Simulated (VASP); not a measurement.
## Sc: geometry relaxation (part 1 of 3)

Sc (P6₃/mmc, 2 atoms in the cell), computed with Kohn-Sham DFT of a periodic cell, r2SCAN with rVV10, VASP PAW PBE potentials, recommended, no spin polarisation (VASP 6.6.1).

The structure was built on a prototype by a generator; it need not be a known phase. It belongs to a series of runs on one base structure; here: ladder = r2scan-rvv10.

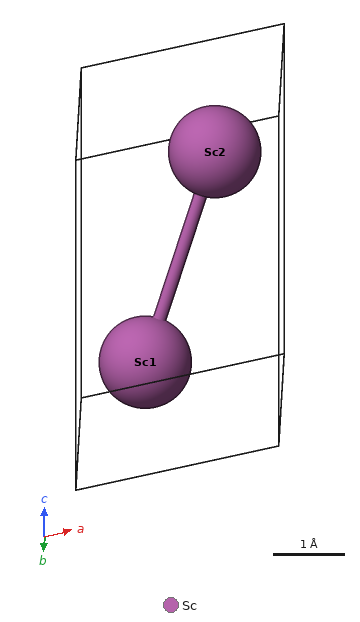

The input geometry (ball-and-stick view of the cell of the calculation, seen at an oblique angle; atoms are numbered from 1 in the order of the input). Near neighbours in the crystal (not all of them lie inside the picture): Sc has 12 Sc at 3.17 to 3.27 Å.

Results in brief

```tsv
quantity	value
outcome	converged
space group (tolerance 0.01 Å)	P6₃/mmc (194)
electrons treated	22
free energy	−22.1675 eV
Fermi energy	3.683 eV
gap on the k-point mesh	none (metallic)
pressure	0.02 GPa
final volume	49.51 Å³
largest force (length of the vector) at the end	under 0.001 eV/Å
final cell	a = 3.322 Å, b = 3.322 Å, c = 5.181 Å, α = 90.00°, β = 90.00°, γ = 120.00°
hardware	1 thread of Intel Xeon (Sapphire Rapids), 64 GiB of memory available, shared host
wall time	24 min
peak memory	0.39 GiB
```

Notes

The volume changed by more than 5 % on the plane waves of the start, so the result carries a basis error; a second relaxation from the end is advised.

INCAR
```
SYSTEM = Sc
ALGO     = Normal         ! electronic algorithm
BPARAM   = 11.95        
CPARAM   = 0.0093       
EDIFF    = 1E-6           ! SCF threshold, eV
EDIFFG   = -0.005         ! ionic threshold
ENCUT    = 600            ! plane-wave cutoff, eV
IBRION   = 2              ! ionic algorithm
ISIF     = 3              ! what is computed and relaxed
ISMEAR   = 1              ! smearing method
IVDW_NL  = 2            
LASPH    = .TRUE.         ! aspherical terms in the spheres
LCHARG   = .FALSE.        ! write CHGCAR
LMIXTAU  = .TRUE.       
LREAL    = .FALSE.        ! projectors in reciprocal space
LUSE_VDW = .TRUE.       
LWAVE    = .FALSE.        ! write WAVECAR
METAGGA  = R2SCAN         ! meta-GGA
NELM     = 120            ! most SCF steps
NSW      = 40             ! ionic steps
PREC     = Accurate       ! precision mode
SIGMA    = 0.1            ! smearing width, eV
```

KPOINTS
```
k-points
0
G
  14 14 8
  0 0 0
```

POSCAR
```
Sc
1.0
    3.2700000000      0.0000000000      0.0000000000
   -1.6350000000      2.8319030700      0.0000000000
    0.0000000000      0.0000000000      5.0900000000
Sc
2
Direct
    0.3333333300      0.6666666700      0.2500000000
    0.6666666700      0.3333333300      0.7500000000
```

Run as:
```bash
cat potpaw_PBE.64/Sc_sv/POTCAR > POTCAR
mpirun -np 1 vasp_std > vasp.out
```

OSZICAR
```
N       E                     dE             d eps       ncg     rms          rms(c)
DAV:   1     0.409626208718E+03    0.40963E+03   -0.12243E+04  3600   0.180E+03
DAV:   2     0.131491982006E-01   -0.40961E+03   -0.40269E+03  5067   0.694E+02
DAV:   3    -0.277672676200E+02   -0.27780E+02   -0.27320E+02  6113   0.213E+02
DAV:   4    -0.283698042736E+02   -0.60254E+00   -0.54133E+00  5459   0.258E+01
DAV:   5    -0.283789120514E+02   -0.91078E-02   -0.90862E-02  6079   0.347E+00    0.105E+01
DAV:   6    -0.230141612869E+02    0.53648E+01   -0.71376E+00  3964   0.443E+01    0.206E+00
DAV:   7    -0.210703976459E+02    0.19438E+01   -0.13950E+00  4862   0.112E+01    0.896E-01
DAV:   8    -0.225834548807E+02   -0.15131E+01   -0.70562E-01  4321   0.774E+00    0.660E-01
DAV:   9    -0.221881206729E+02    0.39533E+00   -0.45215E-01  3600   0.855E+00    0.269E-01
DAV:  10    -0.220720942536E+02    0.11603E+00   -0.94126E-02  4679   0.444E+00    0.141E-01
DAV:  11    -0.221583922892E+02   -0.86298E-01   -0.41692E-02  3670   0.265E+00    0.128E-01
DAV:  12    -0.221449328646E+02    0.13459E-01   -0.32629E-03  6016   0.848E-01    0.643E-02
DAV:  13    -0.221477549647E+02   -0.28221E-02   -0.30959E-03  3838   0.728E-01    0.472E-02
DAV:  14    -0.221483531290E+02   -0.59816E-03   -0.49827E-04  5548   0.323E-01    0.456E-02
DAV:  15    -0.221480694025E+02    0.28373E-03   -0.10212E-05  4295   0.420E-02    0.432E-02
DAV:  16    -0.221460453137E+02    0.20241E-02   -0.55781E-04  4027   0.216E-01    0.663E-03
DAV:  17    -0.221460465550E+02   -0.12413E-05   -0.62724E-06  3707   0.457E-02    0.663E-03
DAV:  18    -0.221460576338E+02   -0.11079E-04   -0.84078E-06  4174   0.391E-02    0.658E-03
DAV:  19    -0.221460578142E+02   -0.18040E-06   -0.20350E-07  2290   0.956E-03
   1 F= -.22146058E+02 E0= -.22146200E+02  d E =-.221461E+02
       N       E                     dE             d eps       ncg     rms          rms(c)
DAV:   1    -0.229870868876E+02   -0.84103E+00   -0.25310E+01  3705   0.796E+01    0.603E+00
DAV:   2    -0.222119203325E+02    0.77517E+00   -0.27893E+00  5128   0.254E+01    0.175E+00
DAV:   3    -0.221704413955E+02    0.41479E-01   -0.25766E-01  4593   0.633E+00    0.665E-01
DAV:   4    -0.221133623826E+02    0.57079E-01   -0.79468E-02  4088   0.348E+00    0.130E-01
DAV:   5    -0.221661319587E+02   -0.52770E-01   -0.72216E-02  3600   0.315E+00    0.744E-02
DAV:   6    -0.221660406377E+02    0.91321E-04   -0.27103E-03  5912   0.949E-01    0.270E-02
DAV:   7    -0.221658710787E+02    0.16956E-03   -0.78208E-05  5485   0.126E-01    0.218E-02
DAV:   8    -0.221658776641E+02   -0.65854E-05   -0.79891E-05  3952   0.118E-01    0.100E-02
DAV:   9    -0.221658104698E+02    0.67194E-04   -0.23118E-05  3881   0.581E-02    0.247E-03
DAV:  10    -0.221658122136E+02   -0.17437E-05   -0.70959E-07  3242   0.127E-02    0.281E-03
DAV:  11    -0.221658096193E+02    0.25943E-05   -0.18013E-06  2451   0.221E-02    0.138E-03
DAV:  12    -0.221658157403E+02   -0.61210E-05   -0.75687E-07  1912   0.213E-02    0.105E-03
DAV:  13    -0.221658140947E+02    0.16456E-05   -0.34876E-07  1884   0.164E-02    0.446E-04
DAV:  14    -0.221658135071E+02    0.58763E-06   -0.14519E-07  1884   0.108E-02
   2 F= -.22165814E+02 E0= -.22165656E+02  d E =-.197557E-01
       N       E                     dE             d eps       ncg     rms          rms(c)
DAV:   1    -0.222044760981E+02   -0.38662E-01   -0.11483E+00  3670   0.168E+01    0.131E+00
DAV:   2    -0.221705055639E+02    0.33971E-01   -0.10555E-01  4952   0.494E+00    0.411E-01
DAV:   3    -0.221674701480E+02    0.30354E-02   -0.15246E-02  4533   0.156E+00    0.164E-01
DAV:   4    -0.221677438982E+02   -0.27375E-03   -0.25755E-03  4536   0.650E-01    0.349E-02
DAV:   5    -0.221673297052E+02    0.41419E-03   -0.38227E-03  3600   0.792E-01    0.294E-02
DAV:   6    -0.221674058506E+02   -0.76145E-04   -0.52972E-04  4383   0.326E-01    0.415E-03
DAV:   7    -0.221674049911E+02    0.85945E-06   -0.21042E-05  4766   0.610E-02    0.182E-03
DAV:   8    -0.221674050058E+02   -0.14703E-07   -0.15503E-06  2976   0.204E-02
   3 F= -.22167405E+02 E0= -.22167305E+02  d E =-.213472E-01
       N       E                     dE             d eps       ncg     rms          rms(c)
DAV:   1    -0.221675917948E+02   -0.18680E-03   -0.59151E-03  3705   0.121E+00    0.945E-02
DAV:   2    -0.221674163503E+02    0.17544E-03   -0.57427E-04  5008   0.363E-01    0.290E-02
DAV:   3    -0.221674018674E+02    0.14483E-04   -0.72813E-05  4580   0.108E-01    0.115E-02
DAV:   4    -0.221673933705E+02    0.84969E-05   -0.13477E-05  3600   0.465E-02    0.254E-03
DAV:   5    -0.221673979039E+02   -0.45334E-05   -0.18624E-05  3628   0.521E-02    0.232E-03
DAV:   6    -0.221673955949E+02    0.23090E-05   -0.16400E-06  1961   0.203E-02    0.609E-04
DAV:   7    -0.221673954459E+02    0.14903E-06   -0.29451E-07  1800   0.146E-02
   4 F= -.22167395E+02 E0= -.22167291E+02  d E =-.213376E-01
       N       E                     dE             d eps       ncg     rms          rms(c)
DAV:   1    -0.221675230694E+02   -0.12747E-03   -0.20130E-02  4328   0.312E+00    0.894E-02
DAV:   2    -0.221675001732E+02    0.22896E-04   -0.15548E-03  5134   0.646E-01    0.566E-02
DAV:   3    -0.221674543047E+02    0.45868E-04   -0.12528E-04  5528   0.239E-01    0.729E-03
DAV:   4    -0.221674670059E+02   -0.12701E-04   -0.36685E-05  5018   0.925E-02    0.277E-03
DAV:   5    -0.221674529758E+02    0.14030E-04   -0.71204E-06  4174   0.377E-02    0.195E-03
DAV:   6    -0.221674586288E+02   -0.56530E-05   -0.96447E-07  1989   0.178E-02    0.948E-04
DAV:   7    -0.221674543731E+02    0.42558E-05   -0.54578E-07  1842   0.154E-02    0.525E-04
DAV:   8    -0.221674552109E+02   -0.83785E-06   -0.10568E-07  1800   0.770E-03
   5 F= -.22167455E+02 E0= -.22167375E+02  d E =-.597650E-04
       N       E                     dE             d eps       ncg     rms          rms(c)
DAV:   1    -0.221675349620E+02   -0.80589E-04   -0.17604E-02  4349   0.291E+00    0.836E-02
DAV:   2    -0.221675148591E+02    0.20103E-04   -0.13566E-03  5155   0.604E-01    0.529E-02
DAV:   3    -0.221674733109E+02    0.41548E-04   -0.10991E-04  5544   0.224E-01    0.686E-03
DAV:   4    -0.221674863639E+02   -0.13053E-04   -0.31587E-05  4974   0.856E-02    0.256E-03
DAV:   5    -0.221674730325E+02    0.13331E-04   -0.61274E-06  4071   0.354E-02    0.182E-03
DAV:   6    -0.221674786724E+02   -0.56399E-05   -0.91463E-07  1961   0.172E-02    0.895E-04
DAV:   7    -0.221674743959E+02    0.42765E-05   -0.51705E-07  1814   0.149E-02    0.489E-04
DAV:   8    -0.221674752078E+02   -0.81185E-06   -0.99937E-08  1800   0.748E-03
   6 F= -.22167475E+02 E0= -.22167423E+02  d E =-.797619E-04
       N       E                     dE             d eps       ncg     rms          rms(c)
DAV:   1    -0.221678430672E+02   -0.36867E-03   -0.11040E-02  4651   0.170E+00    0.129E-01
DAV:   2    -0.221675036726E+02    0.33939E-03   -0.94803E-04  4520   0.448E-01    0.389E-02
DAV:   3    -0.221674758024E+02    0.27870E-04   -0.14885E-04  5321   0.157E-01    0.147E-02
DAV:   4    -0.221674925186E+02   -0.16716E-04   -0.34239E-05  4144   0.760E-02    0.456E-03
DAV:   5    -0.221674809460E+02    0.11573E-04   -0.39358E-05  3649   0.823E-02    0.339E-03
DAV:   6    -0.221674846396E+02   -0.36935E-05   -0.42583E-06  2940   0.331E-02    0.321E-04
DAV:   7    -0.221674842698E+02    0.36973E-06   -0.39670E-07  1800   0.159E-02
   7 F= -.22167484E+02 E0= -.22167440E+02  d E =-.906206E-05
```

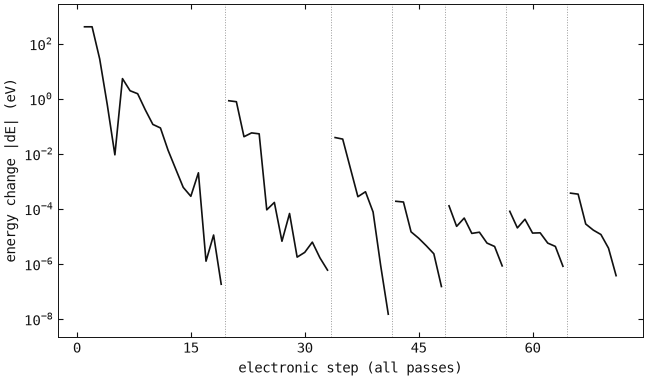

Convergence of the self-consistent field: energy change |dE| against the electronic step. Each stretch between dotted lines is the SCF of one geometry step of a relaxation. The 7 ionic steps take 7 to 19 electronic steps each. The density is held fixed in the first few steps, and dE rises again when its update begins.

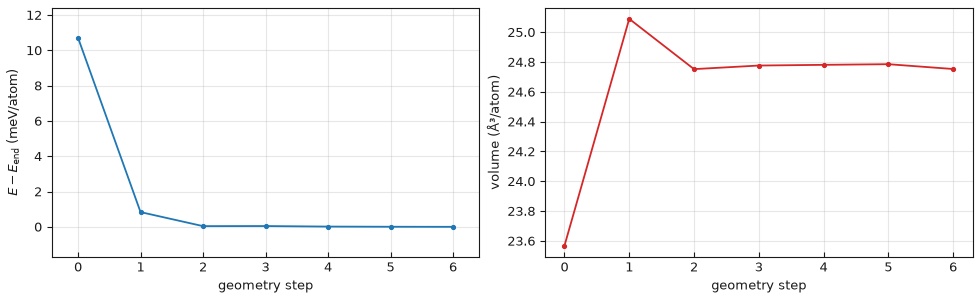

Progress of the relaxation, step by step (steps are counted from 0).

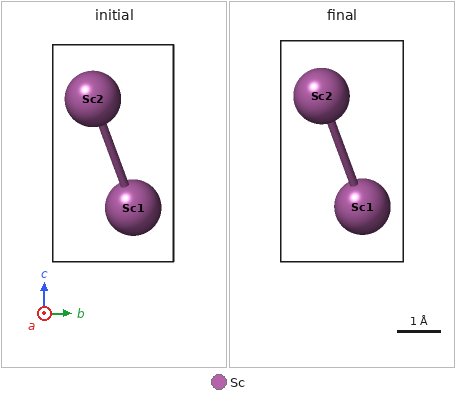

Before (left) and after (right) the relaxation, at one scale (ball-and-stick view of the cell of the calculation, along the a axis). No atom moves by more than 0.005 Å relative to the cell. The drawn cell changes as follows: a = b 3.270 → 3.322 Å (+1.6 %), c 5.090 → 5.181 Å (+1.8 %); the volume changes by +5.0 %. Distances before and after: Sc1–Sc2 3.169 → 3.223 Å, Sc1–Sc1 3.270 → 3.322 Å. The space group stays P6_3/mmc (No. 194). After 6 geometry steps the energy has fallen by 10.7 meV per atom. All forces vanish by symmetry, so only the cell relaxes. (Atoms are counted from 1 in the order of the input.)

Parts of OUTCAR
```
SYSTEM = Sc
   BPARAM = 11.95
   EDIFF = 1E-6
   EDIFFG = -0.005
   ENCUT = 600
   IBRION = 2
   ISIF = 3
   ISMEAR = 1
   IVDW_NL = 2
   LASPH = .TRUE.
   LREAL = .FALSE.
   METAGGA = R2SCAN
   NELM = 120
   NSW = 40
   PREC = Accurate

 ion  position               nearest neighbor table
   1  0.333  0.667  0.250-   2 3.17   2 3.17   2 3.17   2 3.17   2 3.17   2 3.17
   2  0.667  0.333  0.750-   1 3.17   1 3.17   1 3.17   1 3.17   1 3.17   1 3.17

  LATTYP: Found a hexagonal cell.
 ALAT       =     3.2700000000
 C/A-ratio  =     1.5565749235

  Lattice vectors:

 A1 = (   3.2700000000,   0.0000000000,   0.0000000000)
 A2 = (  -1.6350000000,   2.8319030700,   0.0000000000)
 A3 = (   0.0000000000,   0.0000000000,   5.0900000000)

Analysis of symmetry for initial positions (statically):
=====================================================================
 Subroutine PRICEL returns:
 Original cell was already a primitive cell.

 Routine SETGRP: Setting up the symmetry group for a
 hexagonal supercell.

 Subroutine GETGRP returns: Found 24 space group operations
 (whereof 12 operations were pure point group operations)
 out of a pool of 24 trial point group operations.

The static configuration has the point symmetry D_3d.
 The point group associated with its full space group is D_6h.

Analysis of symmetry for dynamics (positions and initial velocities):
=====================================================================
 Subroutine PRICEL returns:
 Original cell was already a primitive cell.

 Routine SETGRP: Setting up the symmetry group for a
 hexagonal supercell.

 Subroutine GETGRP returns: Found 24 space group operations
 (whereof 12 operations were pure point group operations)
 out of a pool of 24 trial point group operations.

The dynamic configuration has the point symmetry D_3d.
 The point group associated with its full space group is D_6h.

 Subroutine INISYM returns: Found 24 space group operations
 (whereof 12 operations are pure point group operations),
 and found     1 'primitive' translations

----------------------------------------------------------------------------------------

                                     Primitive cell

  volume of cell :      47.1350

  direct lattice vectors                    reciprocal lattice vectors
     3.270000000  0.000000000  0.000000000     0.305810398  0.176559715  0.000000000
    -1.635000000  2.831903070  0.000000000     0.000000000  0.353119431  0.000000000
     0.000000000  0.000000000  5.090000000     0.000000000  0.000000000  0.196463654

  length of vectors
     3.270000000  3.270000000  5.090000000     0.353119431  0.353119431  0.196463654

  position of ions in fractional coordinates (direct lattice)
     0.333333330  0.666666670  0.250000000
     0.666666670  0.333333330  0.750000000

  ion indices of the primitive-cell ions
   primitive index   ion index
                 1           1
                 2           2

----------------------------------------------------------------------------------------

 KPOINTS: k-points

Automatic generation of k-mesh.
 Grid dimensions read from file:
 generate k-points for:   14   14    8

 Generating k-lattice:

  Cartesian coordinates                     Fractional coordinates (reciprocal lattice)
     0.021843600  0.012611408  0.000000000     0.071428571  0.000000000  0.000000000
     0.000000000  0.025222816  0.000000000     0.000000000  0.071428571  0.000000000
     0.000000000  0.000000000  0.024557957     0.000000000  0.000000000  0.125000000

  Length of vectors
     0.025222816  0.025222816  0.024557957

  Shift w.r.t. Gamma in fractional coordinates (k-lattice)
     0.000000000  0.000000000  0.000000000

 Subroutine IBZKPT returns following result:
 ===========================================

 Found    120 irreducible k-points:

 Following reciprocal coordinates:
            Coordinates               Weight
  0.000000  0.000000  0.000000      1.000000
  0.071429  0.000000  0.000000      6.000000
  0.142857  0.000000  0.000000      6.000000
  0.214286  0.000000  0.000000      6.000000
  0.285714 -0.000000  0.000000      6.000000
  0.357143  0.000000  0.000000      6.000000
  0.428571  0.000000  0.000000      6.000000
  0.500000  0.000000  0.000000      3.000000
  0.071429  0.071429  0.000000      6.000000
  0.142857  0.071429  0.000000     12.000000
  0.214286  0.071429  0.000000     12.000000
  0.285714  0.071429  0.000000     12.000000
  0.357143  0.071429  0.000000     12.000000
  0.428571  0.071429  0.000000     12.000000
  0.142857  0.142857  0.000000      6.000000
  0.214286  0.142857  0.000000     12.000000
  0.285714  0.142857  0.000000     12.000000
  0.357143  0.142857  0.000000     12.000000
  0.428571  0.142857  0.000000      6.000000
  0.214286  0.214286  0.000000      6.000000
  0.285714  0.214286  0.000000     12.000000
  0.357143  0.214286  0.000000     12.000000
  0.285714  0.285714  0.000000      6.000000
  0.357143  0.285714  0.000000      6.000000
 [... further k-points ...]
   k-points           NKPTS =    120   k-points in BZ     NKDIM =    120   number of bands    NBANDS=     15
   number of dos      NEDOS =    301   number of ions     NIONS =      2
   total plane-waves  NPLWV =  32928
   dimension x,y,z NGX =    28 NGY =   28 NGZ =   42
   dimension x,y,z NGXF=    56 NGYF=   56 NGZF=   84
   ions per type =               2
   NGX,Y,Z   is equivalent  to a cutoff of  14.24, 14.24, 13.72 a.u.
   NGXF,Y,Z  is equivalent  to a cutoff of  28.47, 28.47, 27.44 a.u.
 SYSTEM =  Sc
   PREC   = accura    normal or accurate (medium, high low for compatibility)
   ISTART =      0    job   : 0-new  1-cont  2-samecut
   ICHARG =      2    charge: 1-file 2-atom 10-const
   ISPIN  =      1    spin polarized calculation?
   LNONCOLLINEAR =      F non collinear calculations
   LSORBIT =      F    spin-orbit coupling
   LASPH  =      T    aspherical Exc in radial PAW
   ENCUT  =  600.0 eV  44.10 Ry    6.64 a.u.   6.53  6.53 10.17*2*pi/ulx,y,z
   NELM   =    120;   NELMIN=  2; NELMDL= -5     # of ELM steps
   EDIFF  = 0.1E-05   stopping-criterion for ELM
   LREAL  =      F    real-space projection
   EDIFFG = -.5E-02   stopping-criterion for IOM
   NSW    =     40    number of steps for IOM
   IBRION =      2    ionic relax: 0-MD 1-quasi-New 2-CG
   NFREE  =      1    steps in history (QN), initial steepest desc. (CG)
   ISIF   =      3    stress and relaxation
   ISYM   =      2    0-nonsym 1-usesym 2-fastsym
   POTIM  = 0.5000    time-step for ionic-motion
   TEBEG  =    0.0;   TEEND  =   0.0 temperature during run
   PSTRESS=    0.0 pullay stress
   NELECT =      22.0000    total number of electrons
   NUPDOWN=      -1.0000    fix difference up-down
   EMIN   =  10.00;   EMAX   =-10.00  energy-range for DOS
   EFERMI =   0.00;   METHOD = LEGACY
   ISMEAR =     1;   SIGMA  =   0.10  broadening in eV -4-tet -1-fermi 0-gaus
   EFERMI_NEDOS =   21; number of points for ismear=-14 and -15
   IALGO  =     38    algorithm
   IMIX   =      4    mixing-type and parameters
     AMIX     =   0.40;   BMIX     =  1.00
     AMIX_MAG =   1.60;   BMIX_MAG =  1.00
  volume/ion in A,a.u.               =      23.57       159.04
  Fermi-wavevector in a.u.,A,eV,Ry     =   1.269895  2.399753 21.941202  1.612633
  Thomas-Fermi vector in A             =   2.402911
   LORBIT       =      0    0 simple, 1 ext, 2 COOP (PROOUT), +10 PAW based schemes
   METAGGA = R2SCAN    functional components
   LHFCALC =     F    Hartree Fock is set to
   AEXX    =    0.0000 exact exchange contribution
   IVDW_NL    =     2    kernel type
   BPARAM     =11.9500
   IVDW    =     0    specifies the selected vdW correction
   LEPSILON=     F    determine dielectric tensor
   LRPA    =     F    only Hartree local field effects (RPA)
 conjugate gradient relaxation of ions
 non-spin polarized calculation
 Methfessel and Paxton  Order N= 1 SIGMA  =   0.10
  energy-cutoff  :      600.00
  volume of cell :       47.14
 maximum number of plane-waves:      1616
 NGX is ok and might be reduce to    28
   NGX = 13   NGY = 13   NGZ = 21

--------------------------------------- Ionic step        1  -------------------------------------------

 number of electron      21.9999999 magnetization
```
